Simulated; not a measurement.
# Electron bands of 1T-CdCl₂ 4 layers

1T-CdCl₂ 4 layers, a = 3.853 Å in the plane. The bands below were taken from a PBE calculation by the program (a plane-wave cutoff of 420 eV and 12 × 12 × 1 k-points). Zero is the top of the valence band.

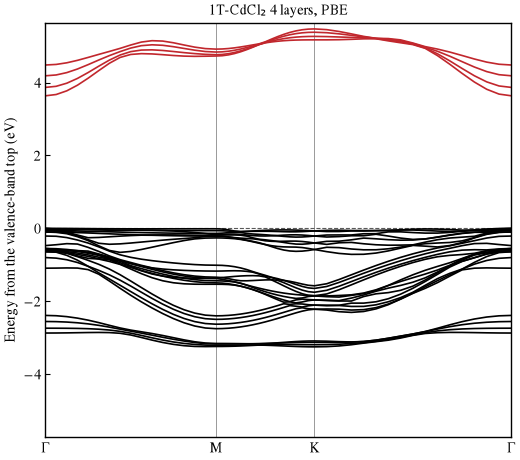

**Where on the path is the highest filled state?** At Γ.

**Where is the bottom of the conduction band?** At Γ.

**Is the gap on this path direct, and how large is it?** Direct, 3.64 eV.

Gaps from PBE tend to fall short of measured ones, often by a third or more. The run leaves out spin–orbit coupling, which splits some of these bands by up to a few tenths of an eV.

Cost of the run (SCF, bands and DOS, PBE-D3(BJ), CdCl2, 12 atoms, k-mesh 12×12×1, cutoff 420 eV): 93 s of wall time on 4 threads of Intel Xeon at 2.50GHz (Skylake/Cascade Lake), shared host.
